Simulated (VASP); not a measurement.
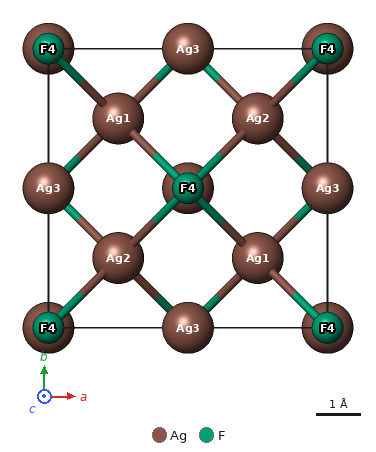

Solid Ag3F (a generated structure, set up in Fm-3m), before the relaxation. The picture is a ball-and-stick view of the conventional cell (4 times the calculation's cell), seen along the c axis. Lengths and directions refer to the drawn axes.

The run lets cell and atoms move.

Theory: Kohn-Sham DFT of a periodic cell, PBE, VASP PAW PBE potentials, recommended (VASP).

Input
```
PREC     = Accurate       # precision mode
ENCUT    = 600            # plane-wave cutoff, eV
EDIFF    = 1E-7           # SCF threshold, eV
ISMEAR   = -1             # smearing method
SIGMA    = 0.05           # smearing width, eV
LREAL    = F              # projectors in reciprocal space
LASPH    = T              # aspherical terms in the spheres
NELM     = 60             # most SCF steps
ALGO     = Fast           # electronic algorithm
ISIF     = 3              # what is computed and relaxed
LWAVE    = F              # write WAVECAR
LCHARG   = F              # write CHGCAR
GGA      = PE             # functional
IBRION   = 2              # ionic algorithm
NSW      = 40             # ionic steps
EDIFFG   = -0.02          # ionic threshold
PSTRESS  = 20
```

Command:
```bash
cat potpaw_PBE.64/Ag/POTCAR potpaw_PBE.64/F/POTCAR > POTCAR
mpirun -np 1 vasp_std > vasp.out
```

The structure:
```
CELL_PARAMETERS angstrom
0.00000 3.21609 3.21609
3.21609 0.00000 3.21609
3.21609 3.21609 0.00000
ATOMIC_POSITIONS crystal
Ag 0.25000 0.25000 0.25000
Ag 0.75000 0.75000 0.75000
Ag 0.50000 0.50000 0.50000
F 0.00000 0.00000 0.00000
```

### Predict the outcome.

No atom moves by more than 0.005 Å relative to the cell. The drawn cell changes as follows: a = b = c 6.432 → 6.372 Å (−0.9 %); the volume changes by −2.8 %. Some distances before and after: Ag1–F4 2.785 → 2.759 Å, Ag1–Ag3 2.785 → 2.759 Å. The space group stays Fm-3m (No. 225). Over 2 geometry steps the energy rises by 2.3 meV per atom. With the target pressure of 2 GPa, the enthalpy E + pV changes by −3.5 meV per atom. All forces vanish by symmetry, so only the cell relaxes. Pressure: −0.32 GPa at the start and 1.99 GPa at the end.

Step by step:

```csv
step,"E − E(0), meV/atom","pressure, GPa","volume, Å³/atom"
0,0.00,-0.32,16.632
1,3.88,2.61,16.059
2,2.34,1.99,16.167
```

After the run, drawn alike:

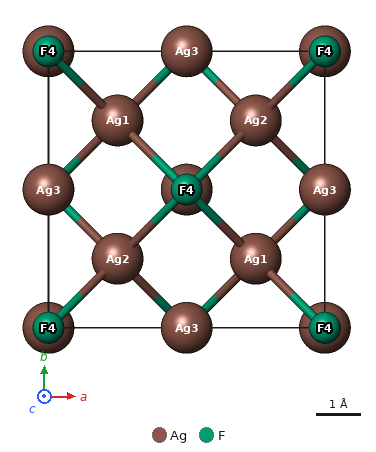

Time and hardware: the PBE cell relaxation behind this (4 atoms in its input) took 27 s of wall time on one MPI rank of Intel Xeon 6975P-C (Granite Rapids). The host was shared with other jobs, which can slow a run.
